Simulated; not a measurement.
# Where Na sits on Nb(110)

Na atoms on one face of a Nb(110) slab of four planes, one for every four atoms of the outermost plane. The atoms were relaxed with RPBE. Deeper planes are drawn paler.

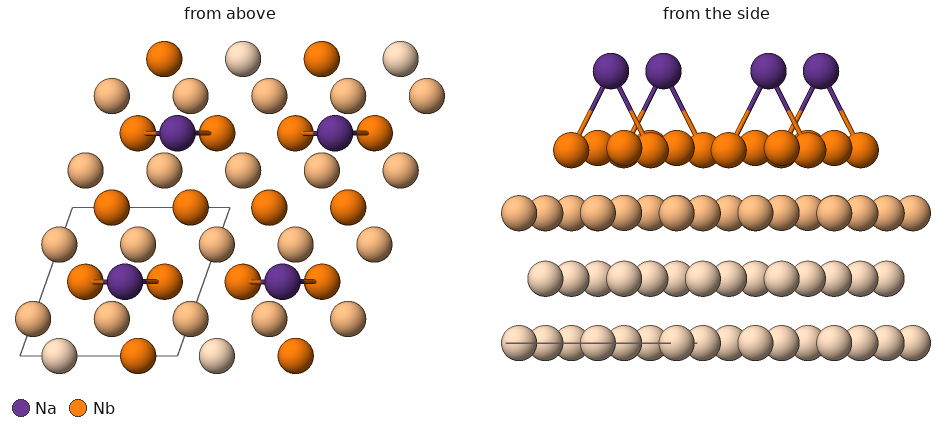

Each Na sits on a bridge between two atoms, 2.83 Å above the outermost plane of Nb, with Na–Nb distances of 3.21 Å. Whether another site would be lower in energy isn't told by this run.

Run time: 11 min on 4 threads of Arm Neoverse N1, shared host (relaxation of atoms and DOS, RPBE, NaNb16, 17 atoms, k-mesh 6×6×1, cutoff 420 eV).
